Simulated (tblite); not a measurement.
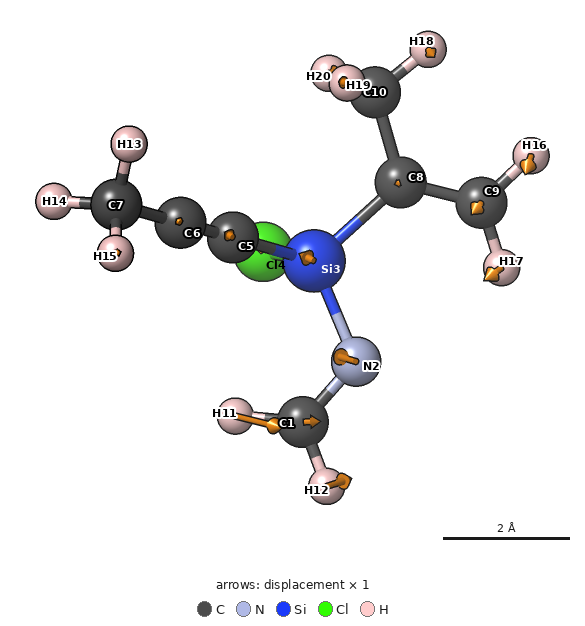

A relaxation of C$_{7}$H$_{10}$ClNSi. The starting structure is drawn; orange arrows show the displacements, at their true length. The two geometries are superimposed by the best rigid fit.

Style: ball-and-stick. Shown at a tilt.

All numbers below come from GFN2-xTB geometry optimisation, gas phase (tblite). 

Atoms of which element are displaced furthest, and by how much?

Hydrogen: up to 1.33 Å, against 0.76 Å for nitrogen.

What did the optimiser do to the structure, and how much energy did it gain?

H11 moves most after the best rigid fit: 1.33 Å. Largest moves by element: H 1.33 Å, N 0.76 Å, Cl 0.55 Å, Si 0.38 Å, C 0.35 Å. Among the contacts that change: C1–N2 1.289 → 1.246 Å, N2–Si3 1.757 → 1.727 Å, C6–C7 1.467 → 1.444 Å, Si3–C8 1.868 → 1.890 Å. Bond angles that change, for instance: C1–N2–Si3 115.4° → 134.3°, Cl4–Si3–C8 103.0° → 110.7°, N2–Si3–C5 111.4° → 117.8°. Groups turn about N2–Si3 by about 60°. Over 134 geometry steps the energy falls by 32.2 kJ/mol.

Run time: the GFN2-xTB geometry optimisation behind this (20 atoms in its input) needed 2.6 s (wall time) on one thread of Arm Neoverse N1, with a peak memory of 0.18 GiB. The host was shared with other jobs.
